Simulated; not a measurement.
# Band structure of 1T-SnCl₂ monolayer

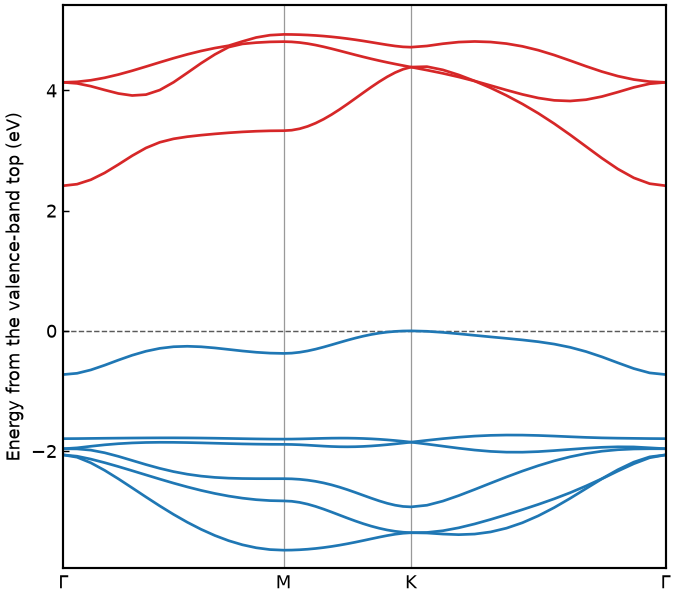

1T-SnCl₂ monolayer, with a = 4.230 Å in the plane. The plot shows bands calculated with the PBE functional (a plane-wave cutoff of 420 eV and 18 × 18 × 1 k-points). Zero is the top of the valence band.

Along this path the valence-band top lies at K and the conduction-band bottom at Γ. The gap between them is 2.42 eV and indirect; the smallest vertical gap is 3.14 eV, at Γ. The uppermost valence band stands alone and spans 0.7 eV. A gap of 1.0 eV parts them from the next set. Gaps from PBE tend to fall short of measured ones, often by a third or more. Spin–orbit coupling is left out.

The run (SCF, bands and DOS, PBE-D3(BJ), SnCl2, 3 atoms, k-mesh 18×18×1, cutoff 420 eV) took 13 s on 2 threads of Intel Xeon Platinum 8488C (Sapphire Rapids), shared host.
